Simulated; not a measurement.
# Calculations on GeSiH5Cl3

Part 1: Relaxation

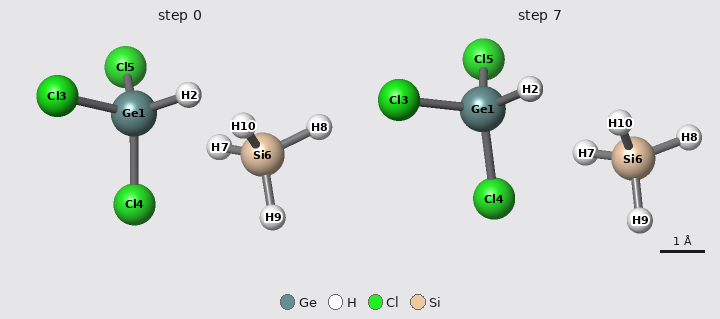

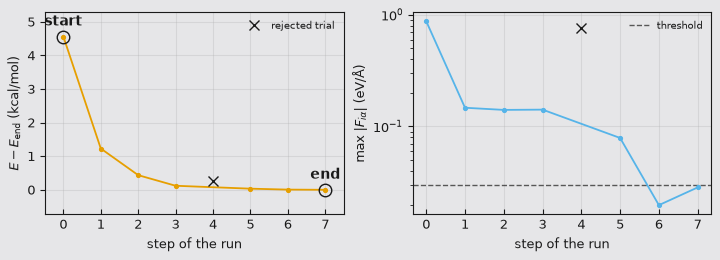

First and last geometry of a relaxation of GeSiH5Cl3, with the history of the run. The picture is a ball-and-stick view, seen at a tilt.

The run was meant to prepare an end point of a later path (reaction) calculation, from a guessed geometry; whether the relaxed structure still is that end point isn't judged here.

All numbers below come from RKS PBE0-D4/def2-SVP.

Input file:
```yaml
crystal:
  periodic: [false, false, false]
  atoms:
    - { symbol: Ge, position_ang: [0.375335, -0.067683, -0.125451] }
    - { symbol: H, position_ang: [0.43776, 0.012123, 1.407377] }
    - { symbol: Cl, position_ang: [2.34405, 0.077326, -0.968244] }
    - { symbol: Cl, position_ang: [-0.778432, 1.536944, -0.94375] }
    - { symbol: Cl, position_ang: [-0.46414, -1.921494, -0.774857] }
    - { symbol: Si, position_ang: [-2.831111, 0.074118, 1.341363] }
    - { symbol: H, position_ang: [-3.044562, -0.677397, 0.068355] }
    - { symbol: H, position_ang: [-3.568046, -0.60284, 2.462434] }
    - { symbol: H, position_ang: [-3.326631, 1.475668, 1.215598] }
    - { symbol: H, position_ang: [-1.406722, 0.093235, 1.720674] }
basis:
  gaussian: { orbitals: def2-SVP }
hamiltonian:
  xc: pbe0
  dispersion: d4
relax:
  f_tol: 0.03
  max_steps: 50
```

Command:
```bash
dft run input.yaml --threads 4 --pin off --max-ram 5120MiB --backend cpu --events-out ev --progress --plain --runs-dir out
```

Read the history and describe the run.

It converged. Over 6 accepted moves (7 points after the start) the energy falls by 4.56 kcal/mol. Largest force component: 0.87 eV/Å at the start, 0.028 eV/Å at the end. The line search rejected the trial step at point 4 of the run, counted from 0. The largest move after the best rigid fit is that of H2, 0.59 Å. Largest moves by element: H 0.59 Å, Cl 0.44 Å, Ge 0.34 Å, Si 0.32 Å. Some distances before and after: Ge1–Si6 3.529 → 4.181 Å, Si6–H10 1.474 → 1.496 Å, Ge1–H2 1.536 → 1.525 Å, Ge1–Cl3 2.146 → 2.138 Å.

| step | E − E(0), kcal/mol | largest force component, eV/Å | note |
| --- | --- | --- | --- |
| 0 | 0.00 | 0.8746 |  |
| 1 | -3.33 | 0.1471 |  |
| 2 | -4.13 | 0.1407 |  |
| 3 | -4.44 | 0.1414 |  |
| 4 | -4.29 | 0.7662 | rejected |
| 5 | -4.53 | 0.0789 |  |
| 6 | -4.56 | 0.0198 |  |
| 7 | -4.56 | 0.0285 |  |

Part 2: Relaxation

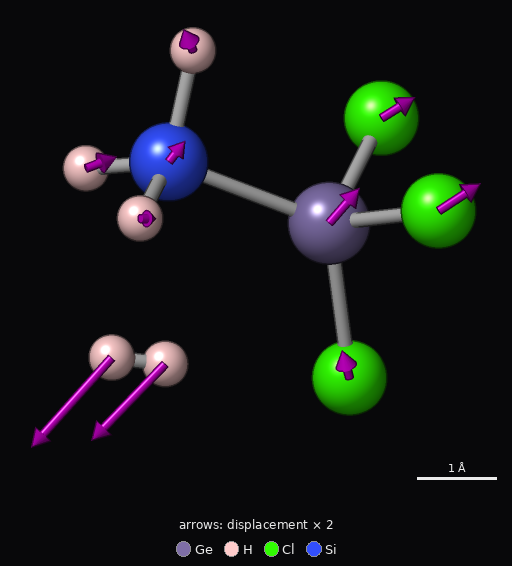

A relaxation of GeSiH₅Cl₃. The starting structure is drawn; purple arrows show the displacements, magnified 2 times. The two geometries are superimposed by the best rigid fit.

A ball-and-stick model, seen at a tilt.

The run was meant to prepare an end point of a later path (reaction) calculation, from a guessed geometry; whether the relaxed structure still is that end point isn't judged here.

The calculation used an electronic-structure code, RKS PBE0-D4/def2-SVP.

The input:
```yaml
crystal:
  periodic: [false, false, false]
  atoms:
    - { symbol: Ge, position_ang: [-0.593168, -0.111602, -0.505302] }
    - { symbol: H, position_ang: [-0.091628, 0.342563, 2.171565] }
    - { symbol: Cl, position_ang: [1.433198, 0.039108, 0.208141] }
    - { symbol: Cl, position_ang: [-0.84281, 1.49734, -1.919769] }
    - { symbol: Cl, position_ang: [-0.665675, -1.960376, -1.61318] }
    - { symbol: Si, position_ang: [-2.441942, -0.055178, 0.913831] }
    - { symbol: H, position_ang: [-3.561963, -0.336233, -0.026007] }
    - { symbol: H, position_ang: [-2.366976, -1.114445, 1.954006] }
    - { symbol: H, position_ang: [-2.587949, 1.308035, 1.491243] }
    - { symbol: H, position_ang: [-0.543588, 0.390788, 2.728972] }
basis:
  gaussian: { orbitals: def2-SVP }
hamiltonian:
  xc: pbe0
  dispersion: d4
relax:
  f_tol: 0.03
  max_steps: 50
```

Run as
```bash
dft run input.yaml --threads 4 --pin off --max-ram 5120MiB --backend cpu --events-out ev --progress --plain --runs-dir out
```

**Which element moves most?**

Hydrogen: up to 0.78 Å, against 0.33 Å for chlorine.

**What happened in the run?**

H10 moves most after the best rigid fit: 0.78 Å. Largest moves by element: H 0.78 Å, Cl 0.33 Å, Ge 0.30 Å, Si 0.17 Å. Near-neighbour distances that change, for instance: Ge1–Si6 2.331 → 2.380 Å, H2–H10 0.719 → 0.762 Å, Ge1–Cl4 2.157 → 2.152 Å. Among the angles between lasting bonds that change: Cl3–Ge1–Si6 122.9° → 112.9°, Cl4–Ge1–Si6 106.8° → 111.3°, Ge1–Si6–H7 102.0° → 106.4°. The energy falls by 4.87 kcal/mol in 6 geometry steps. The largest force component goes from 1.5 to 0.016 eV/Å. The run took 19 s on 4 threads of Arm Neoverse V2 (shared host), peak memory 0.38 GiB.

Limits of the set-up: the start holds two separate molecules, 2.5 Å apart at their closest, whose relative position is a soft coordinate.

Part 3: Path

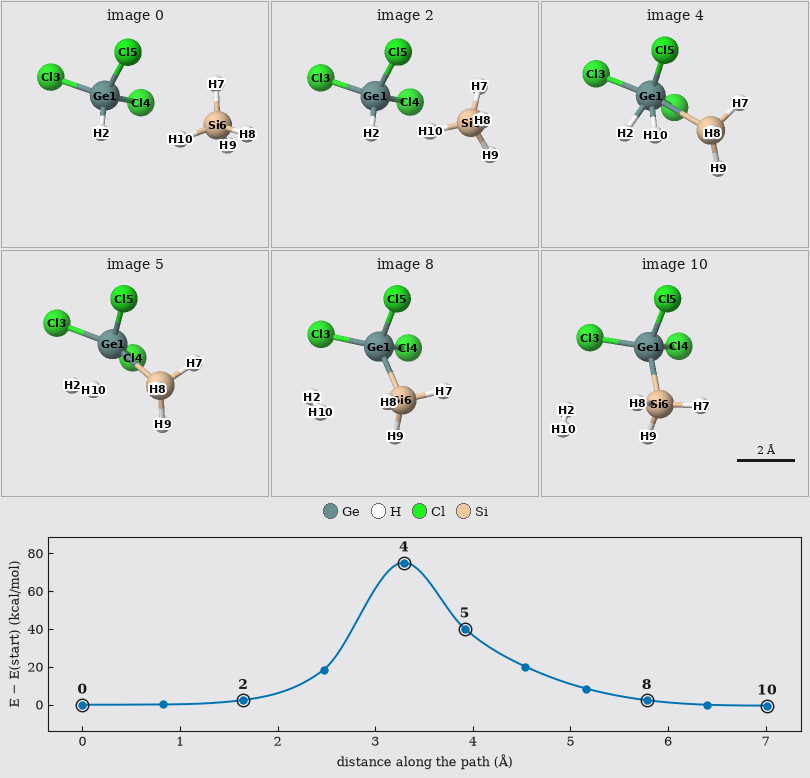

NEB run on GeSiH5Cl3, made up at the start of GeHCl3 and SiH4. Images are numbered from 0 (start) to 10 (end). A ball-and-stick model, seen from a free direction.

Method: RKS PBE0-D4/def2-SVP. Settings: 9 movable images; climbing image; force threshold 0.05 eV/Å; iteration limit 60; starting path through a guess of the saddle point.

### Read off the barrier and say what moves.

Breaking: Ge1–H2 (1.53 → 1.78 at the top → 3.74 Å), Si6–H10 (1.50 → 1.98 at the top → 3.54 Å). Forming: Ge1–Si6 (4.18 → 2.64 at the top → 2.38 Å), H2–H10 (2.84 → 1.09 at the top → 0.76 Å). Forward barrier 75.2 kcal/mol, backward barrier 75.7 kcal/mol, with image 4 at the top; the reaction energy is −0.5 kcal/mol. The band converged in 20 iterations, with a climbing image at the top. At the top, the vibrational analysis gives one imaginary mode (1630i cm⁻¹), as a transition state must have.

Limits of the set-up: the start holds two separate molecules, 2.8 Å apart at their closest, whose relative position is a soft coordinate.

The run took 7.5 min on 4 threads of Arm Neoverse V2 (shared host), peak memory 0.41 GiB.
